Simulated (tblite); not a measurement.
## C₄H₆O₂: molecular dynamics

System: C₄H₆O₂ (succinaldehyde), SMILES O=CCCC=O.
Method: GFN2-xTB Langevin dynamics, gas phase (tblite 0.8.0).

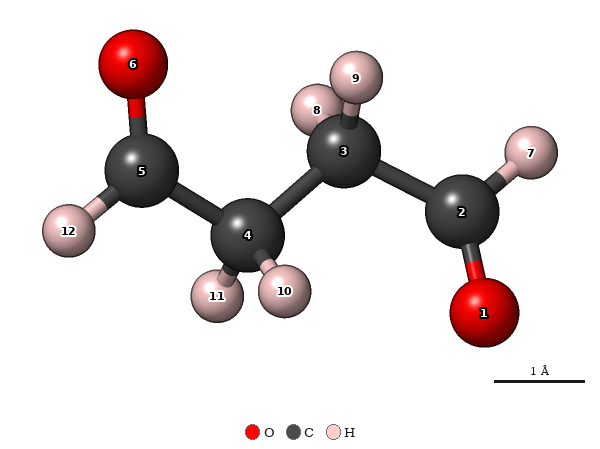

*The input geometry (ball-and-stick view, seen at a tilt; atoms are numbered from 1 in the order of the input).*

Input file:
```
{"job": {"dt": 1.5, "steps": 8000, "equilibration": 400, "friction": 0.005, "h_mass": 4.0, "temperature": 600, "xc": "GFN2-xTB", "basis": "xTB", "kind": "md"}, "charge": 0, "multiplicity": 1}
O      2.406079    -0.621947    -0.307261
C      1.868904     0.408112    -0.013079
C      0.389072     0.644778     0.002201
C     -0.404803    -0.551817    -0.511028
C     -1.853404    -0.491989    -0.131719
O     -2.356451     0.343191     0.565038
H      2.457451     1.295730     0.291997
H      0.167972     1.543861    -0.577396
H      0.096166     0.864668     1.033897
H      0.013260    -1.474608    -0.096237
H     -0.327685    -0.640923    -1.596978
H     -2.451767    -1.321797    -0.556493
```

The first line tells a small driver script what to run in tblite; the rest is the geometry in Å.

Run as:
```bash
OMP_NUM_THREADS=1 python <driver script> task.json out
```

The program's output:
```
t/fs     T/K   E - E0/eV
     0.0    597.3    -0.0000
   525.0    359.0     0.7486
  1050.0    419.8     0.3717
  1575.0    545.3     0.8677
  2100.0    644.8     0.6041
  2625.0    509.3     0.8255
  3150.0    637.2     0.6143
  3675.0    523.3     0.6459
  4200.0    301.3     0.9813
  4725.0    478.1     0.6173
  5250.0    549.3     0.9578
  5775.0    695.1     1.0013
  6300.0    697.5     0.6663
  6825.0    445.2     0.6143
  7350.0    751.8     0.5347
  7875.0    745.0     0.6018
  8400.0    687.2     0.7205
  8925.0    383.9     0.6915
  9450.0    545.9     0.7436
  9975.0    628.1     1.1902
 10500.0    876.1     0.5836
 11025.0    500.5     0.7100
 11550.0    593.0     0.8158
 12075.0    452.8     0.8386
 12600.0    516.7     1.1089
```

Trajectory as extended XYZ (Å, eV, eV/Å), 18 of the 25 frames kept, from step=0 to step=8400:
```
12
Properties=species:S:1:pos:R:3:forces:R:3 step=0 time_fs=0.0 energy=-536.19815 temperature=597.3
O     2.4061   -0.6219   -0.3073   -0.0010   0.0010  -0.0010
C     1.8689    0.4081   -0.0131   -0.0010  -0.0010   0.0000
C     0.3891    0.6448    0.0022    0.0000   0.0000   0.0020
C    -0.4048   -0.5518   -0.5110    0.0020   0.0010   0.0020
C    -1.8534   -0.4920   -0.1317    0.0030   0.0020   0.0010
O    -2.3565    0.3432    0.5650   -0.0020   0.0010   0.0010
H     2.4575    1.2957    0.2920    0.0000   0.0000  -0.0020
H     0.1680    1.5439   -0.5774    0.0020  -0.0020  -0.0020
H     0.0962    0.8647    1.0339   -0.0030   0.0000   0.0000
H     0.0133   -1.4746   -0.0962    0.0000  -0.0020  -0.0010
H    -0.3277   -0.6409   -1.5970    0.0020   0.0010   0.0000
H    -2.4518   -1.3218   -0.5565   -0.0030  -0.0010  -0.0010
12
Properties=species:S:1:pos:R:3:forces:R:3 step=350 time_fs=525.0 energy=-535.44953 temperature=359.0
O     2.1783   -1.2990    0.6685    0.7430  -0.1620  -0.1560
C     1.8154   -0.3025    1.2204   -3.4550  -2.3290  -0.7530
C     0.3355   -0.0448    1.4610   -1.6550   0.0980  -1.3510
C    -0.3822    0.1115   -0.0105    1.4520   1.2000   2.9410
C    -1.8429    0.3674   -0.0558   -1.0310   0.0660  -0.6930
O    -2.5866    1.0060    0.6541    1.2460  -0.9270  -0.7040
H     2.3676    0.4658    1.5731    2.4580   2.3210   0.9750
H     0.1711    0.9052    1.9801   -0.0300  -0.4410   0.1750
H    -0.1976   -0.9098    1.9398    0.6850   0.8490  -0.2300
H    -0.0776   -0.7236   -0.5481    0.0830  -1.6430  -0.9830
H     0.1560    0.9461   -0.4601   -0.2660   0.3760  -0.1660
H    -2.1991   -0.1330   -1.0383   -0.2310   0.5920   0.9440
12
Properties=species:S:1:pos:R:3:forces:R:3 step=1050 time_fs=1575.0 energy=-535.33040 temperature=545.3
O    -0.8468   -1.8246    2.0125   -0.2610  -1.0890  -0.8980
C    -0.1077   -0.9713    1.6387    0.4710   2.5900   2.9290
C     0.0463   -0.2488    0.3813    1.0930  -2.4280  -2.5160
C    -0.2261   -1.2333   -0.8276   -1.9130   2.0320   0.2320
C    -0.8982   -0.3606   -1.9354    1.6310  -1.7160   2.6470
O    -0.9829    0.7945   -1.7472   -0.6430   2.6190  -0.2900
H     0.3638   -0.3329    2.5037    0.1900  -0.6560  -0.8000
H     1.0132    0.2277    0.0970   -0.5100  -0.2760   1.0920
H    -0.6968    0.4842    0.2808   -1.0700   1.2200   0.3890
H    -0.8057   -2.1050   -0.5721   -0.3660  -0.1020   0.1780
H     0.6987   -1.5262   -1.1626    2.0440  -0.9800  -1.0890
H    -1.1863   -0.8209   -2.8159   -0.6660  -1.2130  -1.8750
12
Properties=species:S:1:pos:R:3:forces:R:3 step=1400 time_fs=2100.0 energy=-535.59407 temperature=644.8
O     0.0365   -2.1843    2.8775   -0.5230  -1.4360   0.0830
C     0.3613   -1.1346    2.4703    0.2610   3.3460  -1.6060
C     0.1004   -0.4607    1.0473    0.1120  -1.1230   1.8100
C    -1.0951   -1.0576    0.3403   -1.3510   1.4070  -1.4920
C    -0.8454   -0.9929   -1.1612   -2.0740  -0.5660   0.7530
O     0.0228   -0.3653   -1.6310    2.2830   1.3710  -1.2070
H     0.9084   -0.3768    3.0927    0.0440  -0.4170   0.0020
H     1.0756   -0.5585    0.5339   -0.5990  -0.2990  -0.1440
H    -0.0816    0.5954    1.1056    0.1790   0.5380   0.5950
H    -2.1393   -0.5076    0.5293    2.1820  -1.0110  -0.1430
H    -1.2208   -2.0789    0.5209   -0.3190  -1.5680   0.7940
H    -1.5540   -1.4989   -1.8576   -0.1950  -0.2420   0.5550
12
Properties=species:S:1:pos:R:3:forces:R:3 step=2100 time_fs=3150.0 energy=-535.58383 temperature=637.2
O    -1.2804   -2.6945    0.5909    1.0270   1.4470  -0.6540
C    -0.7063   -1.6763    0.1975   -0.4610  -2.8010   2.3190
C    -1.3756   -0.6815   -0.6332    1.5590   1.2660   0.1130
C    -2.8640   -0.7460   -0.3892    0.0940   3.6320   0.7940
C    -3.6729    0.0444   -1.3924    0.1300  -1.7400  -3.0160
O    -3.4840    0.0811   -2.6163   -0.0480   0.3500   2.9140
H     0.3249   -1.5100    0.5988   -0.2690   0.2070  -0.6090
H    -1.0461   -0.9542   -1.6180   -0.4030  -0.1940  -1.0440
H    -0.8342    0.3006   -0.4803   -1.0910  -0.5550   0.0680
H    -3.0800   -0.1984    0.5994    0.3080  -1.0440  -0.9590
H    -3.1774   -1.7468   -0.3243   -0.4890  -1.1840   0.0010
H    -4.6303    0.3354   -0.9729   -0.3570   0.6170   0.0730
12
Properties=species:S:1:pos:R:3:forces:R:3 step=2450 time_fs=3675.0 energy=-535.55228 temperature=523.3
O    -2.0273    1.0198    0.5320   -1.5240   2.1290   2.7650
C    -1.5221    0.4507   -0.3290    0.6950  -3.5550  -5.1060
C    -2.1137    0.1069   -1.7651   -0.0970  -0.5480   0.6420
C    -3.0804    1.2119   -2.1717   -1.1420  -0.5340   1.0840
C    -3.9781    0.7145   -3.2617    0.1850   0.6510  -0.4790
O    -3.6707   -0.2111   -3.9588   -0.4280  -0.1580  -0.0500
H    -0.5861   -0.1028   -0.3565    0.9000   0.1220   0.9840
H    -2.6990   -0.9042   -1.7960    1.1690   1.5640   0.4700
H    -1.2620   -0.0065   -2.5060   -0.9880   0.1920   0.9000
H    -2.4988    2.0305   -2.4875    0.5500   1.1590  -0.7920
H    -3.6709    1.6273   -1.3043    0.3850  -0.7250  -0.6040
H    -4.8998    1.3228   -3.4636    0.2950  -0.2980   0.1860
12
Properties=species:S:1:pos:R:3:forces:R:3 step=2800 time_fs=4200.0 energy=-535.21681 temperature=301.3
O    -3.1367    3.7434    0.6016   -0.0930   0.7660   1.2680
C    -3.7012    2.7512    0.9545   -0.1700   0.2240   0.6380
C    -3.7711    1.6133    0.0257    0.5320   1.2840  -2.0860
C    -2.7179    1.6457   -1.1239    0.3740   3.2100   1.7570
C    -2.7203    0.7178   -2.1917    0.4280  -2.4010  -2.2180
O    -2.1901    0.8030   -3.2844   -0.8150   0.2510   1.2300
H    -4.4315    2.6004    1.8847    1.3790   0.6360  -1.1570
H    -4.7232    1.9748   -0.3306   -0.9580  -1.0110  -0.7420
H    -3.7027    0.6864    0.4515   -0.5930  -2.2530   1.1040
H    -1.7937    1.4020   -0.6193    0.7380  -0.1840   0.3660
H    -2.5040    2.6773   -1.4977   -0.5620  -0.3910   0.2470
H    -3.0969   -0.2712   -1.8335   -0.2590  -0.1310  -0.4070
12
Properties=species:S:1:pos:R:3:forces:R:3 step=3500 time_fs=5250.0 energy=-535.24033 temperature=549.3
O    -4.8290    2.7562    0.1342    2.0400  -1.1740   0.5950
C    -3.7894    2.2207    0.5033   -0.4390   2.2630  -1.8140
C    -2.4126    2.4486   -0.2574   -0.5580   2.1080   1.4910
C    -2.2486    1.3558   -1.2966    1.1130  -0.4160   1.6900
C    -0.7644    1.5083   -1.6699   -0.8140  -3.8710   1.0200
O    -0.3339    2.3068   -2.3906    0.9700   2.7250  -1.8760
H    -3.7678    1.6313    1.4028    0.2080  -0.5710   0.4080
H    -1.5040    2.5406    0.4751   -1.6650  -0.5760  -1.0280
H    -2.4596    3.4385   -0.7682   -0.1500  -0.4770   0.3840
H    -2.9344    1.5021   -2.1450    0.3640  -0.3820   0.5110
H    -2.4104    0.5116   -0.5808    0.0370  -0.3930  -1.6930
H    -0.0316    0.6616   -1.3311   -1.1060   0.7650   0.3100
12
Properties=species:S:1:pos:R:3:forces:R:3 step=3850 time_fs=5775.0 energy=-535.19689 temperature=695.1
O    -3.5954    2.6751    0.4012   -3.8230   2.5750  -2.0190
C    -2.7638    2.2483    1.0643    4.1340  -3.6770   1.7850
C    -2.5193    0.7120    1.0562    0.8520   0.3050  -2.2280
C    -2.3171    0.5409   -0.5298    1.9250  -0.4070   1.6030
C    -0.9678    1.1252   -0.9531    0.0270  -1.4760  -1.1180
O     0.0087    1.4253   -0.3206   -1.0970   0.1070  -0.4210
H    -1.8888    2.7749    1.4401    0.0390   0.6730   0.5770
H    -3.3558    0.1443    1.3688   -0.9330  -0.3500   0.2590
H    -1.6002    0.2338    1.4606   -0.5430   1.0400   0.2180
H    -3.0215    0.9431   -1.2329   -0.7490   0.0530   0.3180
H    -2.1294   -0.5327   -0.7381   -0.4230   0.3230  -0.0040
H    -0.9647    0.9256   -2.1056    0.5910   0.8340   1.0300
12
Properties=species:S:1:pos:R:3:forces:R:3 step=4550 time_fs=6825.0 energy=-535.58388 temperature=445.2
O    -1.6205    0.3741    1.9386   -0.2500   1.0210  -0.1930
C    -0.7384    1.1587    2.1535    0.7130  -0.1650   0.6410
C     0.6608    0.6353    2.4689    1.0090  -0.0660  -0.1950
C     0.9186   -0.8688    2.4384   -2.6000  -1.3850  -1.5060
C     2.0657   -1.3044    1.5819   -1.7630  -2.5460   2.0860
O     2.7463   -0.6346    0.9167    1.6820   1.5260  -1.6080
H    -0.8499    2.3416    2.2779    0.0150  -2.0120  -0.4100
H     0.8980    0.8768    3.4833    0.2030   1.0600   0.5620
H     1.4444    1.0038    1.7732   -0.5670   0.5400   0.3950
H     0.0257   -1.3135    1.8254    1.0040   0.4230   0.7550
H     0.8464   -1.4490    3.3777    0.2830   0.6640  -0.3010
H     2.1427   -2.4564    1.6439    0.2720   0.9410  -0.2250
12
Properties=species:S:1:pos:R:3:forces:R:3 step=4900 time_fs=7350.0 energy=-535.66343 temperature=751.8
O     0.1530    1.2328    3.6836    0.3720  -0.1460  -0.1690
C     1.0442    1.9245    3.2936    0.9620   0.0690  -1.5130
C     2.2758    1.5810    2.4295   -0.5100  -0.0690  -0.1110
C     2.3372    0.1496    1.9953   -0.0220  -3.1700   1.5030
C     3.1478   -0.2237    0.7847   -0.8770   2.5550   0.2050
O     3.5678    0.6786    0.1106    0.7330  -0.1790  -0.7550
H     1.1429    2.9842    3.4819   -0.4410   0.8120   0.6070
H     3.0812    1.7190    3.1236    0.6310   0.3690   0.5610
H     2.5519    2.2372    1.5802   -0.8780  -0.0030   0.3850
H     1.3316   -0.3525    1.9273    0.6850   0.5840  -0.0080
H     2.8659   -0.4072    2.8407   -0.7250   0.1750  -0.7350
H     3.2685   -1.2475    0.5123    0.0710  -0.9980   0.0300
12
Properties=species:S:1:pos:R:3:forces:R:3 step=5600 time_fs=8400.0 energy=-535.47768 temperature=687.2
O     1.1156   -0.4239    2.5058   -2.0810  -2.6310  -0.2110
C     1.8574    0.4596    2.5211    2.2990   4.1120   0.7260
C     3.2805    0.5200    2.0209   -0.6740   1.5330  -1.3370
C     3.7195   -0.6360    1.2324   -0.0530  -1.5230  -3.2660
C     2.9014   -0.7677   -0.1144    0.9560  -0.3530   1.2100
O     2.6608   -1.8185   -0.6408   -0.0910   1.0020   0.1240
H     1.6017    1.4980    3.0087    0.0050  -1.0370  -0.4360
H     3.9440    0.7157    2.8168    0.5930   0.2230   1.1950
H     3.4578    1.3993    1.2779   -0.8280  -0.7930   1.3610
H     3.8305   -1.6580    1.5806   -0.2790   0.2120   0.8170
H     4.6724   -0.3444    0.7897    0.5430  -0.2350   0.0770
H     2.7357    0.2553   -0.5274   -0.3880  -0.5110  -0.2600
12
Properties=species:S:1:pos:R:3:forces:R:3 step=5950 time_fs=8925.0 energy=-535.50669 temperature=383.9
O     0.9736   -0.8271    2.9944    1.4550   1.4740  -1.4730
C     1.7335   -0.0715    2.3990   -0.2880  -1.9130   0.6030
C     2.7945   -0.5003    1.3039   -1.8430   2.8720   1.1100
C     2.5773   -1.8509    0.6812   -0.1750  -1.1910   2.4130
C     2.6449   -1.7376   -0.7632    1.4370  -1.8150  -1.7150
O     3.2980   -2.4952   -1.4477   -0.1820   0.2270   0.0920
H     1.8154    1.0008    2.6817   -0.0740  -0.2980  -0.1900
H     3.7429   -0.2231    1.8774   -0.8410  -0.7890  -1.2840
H     2.5787    0.2609    0.4697    0.7590  -0.5720   1.1720
H     1.5626   -2.3197    0.9131    0.8600   0.8650   0.0420
H     3.3141   -2.5610    1.1486   -0.4890   0.3320  -0.9080
H     2.0868   -0.9778   -1.2862   -0.6210   0.8070   0.1380
12
Properties=species:S:1:pos:R:3:forces:R:3 step=6300 time_fs=9450.0 energy=-535.45454 temperature=545.9
O     1.3256   -2.0214    1.6814   -0.2250  -0.0010   0.6330
C     1.3416   -1.0278    1.0325   -1.5600   1.6050  -0.4860
C     2.1697   -0.8024   -0.1532    2.3140   0.9060  -1.2550
C     3.1823   -1.9505   -0.4112    0.7580  -1.1460   2.3950
C     3.0554   -2.5425   -1.7597   -1.2800   0.4100  -2.4230
O     3.7408   -2.4435   -2.7691   -0.4850  -0.2500   2.2580
H     0.5983   -0.0943    1.1493    0.9680  -1.5410   0.3860
H     2.6881    0.2041   -0.1464   -0.1410  -0.8840   0.6650
H     1.6200   -0.6292   -1.0610   -0.9990  -0.3770  -0.3310
H     2.9461   -2.7184    0.4312   -0.1560   0.5940  -1.5000
H     4.2250   -1.7460   -0.1147   -0.2310   0.6560  -0.6280
H     1.9710   -2.9318   -1.9159    1.0380   0.0290   0.2860
12
Properties=species:S:1:pos:R:3:forces:R:3 step=7000 time_fs=10500.0 energy=-535.61458 temperature=876.1
O     2.3814   -2.0141    1.1862    0.8830   0.3230   0.3510
C     3.5019   -1.5614    1.3379   -2.3370  -0.5650  -1.3690
C     4.2340   -0.9219    0.2084    1.1460   0.8780  -0.1520
C     3.4158   -0.7091   -1.0688    1.2100  -1.0200  -1.0240
C     4.1184   -0.1063   -2.3238    0.6350  -0.3850  -0.0070
O     3.5757   -0.0058   -3.4011    0.8180   0.1820   1.6290
H     3.9670   -1.6368    2.2984    0.7640   0.1060   0.6830
H     5.1886   -1.4677    0.1145   -0.3500  -0.1090  -0.4440
H     4.5573    0.0717    0.4873    0.1550   0.4750   0.6150
H     2.4931   -0.2251   -0.7779   -0.1870   0.0520  -0.4090
H     3.2385   -1.7195   -1.4793   -0.6240   0.2090   0.1990
H     5.3174    0.0631   -2.2134   -2.1130  -0.1450  -0.0730
12
Properties=species:S:1:pos:R:3:forces:R:3 step=7350 time_fs=11025.0 energy=-535.48816 temperature=500.5
O     3.1114   -2.1780    0.1042   -0.0790   0.2490  -0.7660
C     3.9737   -1.3458    0.0131   -1.1090  -1.0440   1.1520
C     4.2251   -0.2644   -0.9805   -0.8150   0.0230   0.1870
C     3.4977   -0.2049   -2.3482   -0.7760  -0.5970   1.5360
C     4.2274    0.4714   -3.4447    0.8190  -0.8850  -2.2540
O     4.3594   -0.1274   -4.5143    0.1090   1.9100   1.8200
H     4.7012   -1.3303    0.8625    0.2130   0.3940  -0.3590
H     5.2485   -0.4614   -1.0786    1.8820   0.2300  -0.9670
H     4.1576    0.6102   -0.3447   -0.1980   0.6910  -0.2560
H     2.5499    0.3407   -2.3013   -0.0510   0.1680   0.4590
H     3.1775   -1.2486   -2.5769    0.5870   0.5860  -0.3200
H     4.6209    1.5709   -3.2728   -0.5820  -1.7230  -0.2320
12
Properties=species:S:1:pos:R:3:forces:R:3 step=8050 time_fs=12075.0 energy=-535.35958 temperature=452.8
O     7.2194    0.4461   -3.1671   -0.3120   0.1770  -0.3820
C     6.5885   -0.3459   -3.8155    1.2350  -0.7930   0.9190
C     6.7802   -0.6452   -5.3036    0.2740   3.0760   0.7020
C     5.5367    0.0423   -5.9481   -0.3520  -1.1480   0.6780
C     4.2858   -0.3093   -5.1821    2.2980  -3.1270  -0.2080
O     4.2333   -1.3597   -4.5851   -1.0090   0.5580   0.1100
H     5.9059   -1.0715   -3.2674    0.3790   0.6420  -0.6350
H     6.8736   -1.6959   -5.3373   -0.4140  -0.9820  -0.7300
H     7.6991   -0.1424   -5.7423   -0.8770  -0.5750   0.7370
H     5.4482   -0.3994   -6.9105   -0.3060  -0.2030  -1.1380
H     5.4269    1.0994   -6.0301    1.2380   0.8830  -0.0710
H     3.5114    0.3494   -5.3306   -2.1520   1.4910   0.0170
12
Properties=species:S:1:pos:R:3:forces:R:3 step=8400 time_fs=12600.0 energy=-535.08926 temperature=516.7
O     6.6737    1.8260   -4.5893   -0.5250  -0.6740   0.0890
C     5.6873    1.2634   -4.1774    1.4620   2.0100  -0.4210
C     4.8354    0.2679   -4.7269   -2.9090  -2.0650  -0.6240
C     5.1171   -0.4399   -6.0292   -2.4560  -0.5180  -0.7690
C     4.8491   -1.8722   -5.6140    3.1660   1.5800  -0.4670
O     3.8577   -2.4813   -5.7311   -1.3280  -1.2410   0.1380
H     5.2102    1.4988   -3.2578   -0.0250   0.9670   1.7360
H     3.6969    0.6219   -4.7967    2.2470  -0.5170   0.6850
H     4.8975   -0.5806   -3.9776   -0.4790   0.9140   0.0230
H     6.0918   -0.3427   -6.4051    1.1000   0.3990  -0.4970
H     4.3160   -0.2168   -6.7435    0.5530   0.4970  -0.3370
H     5.8656   -2.1339   -5.2044   -0.8080  -1.3510   0.4430
```

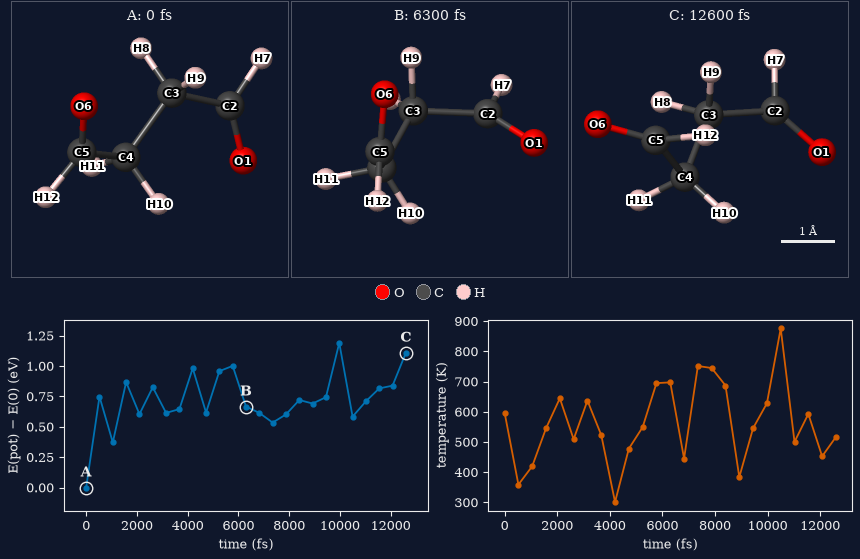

*Frames of the molecular dynamics (ball-and-stick, seen at a tilt) above the curves, on which the letters mark them.*

The trajectory kept here has 25 frames over 12600 fs. The temperature starts at 597 K, ranges from 301 to 876 K and averages 602 K over the second half. The potential energy ends 1.109 eV above its first value. After an unweighted best fit of the last frame on the first, the root-mean-square displacement is 0.68 Å, and H12 has moved furthest (1.80 Å).

Results in brief:

| quantity | value |
| --- | --- |
| outcome | finished |
| mean temperature over the second half | 602 K |
| trajectory | 25 frames kept, 12600 fs |
| hardware | 1 CPU thread, shared host |
| wall time | 32 s |
| peak memory | 0.47 GiB |

Hardware used: one thread of Arm Neoverse V1. The machine was shared with other jobs.
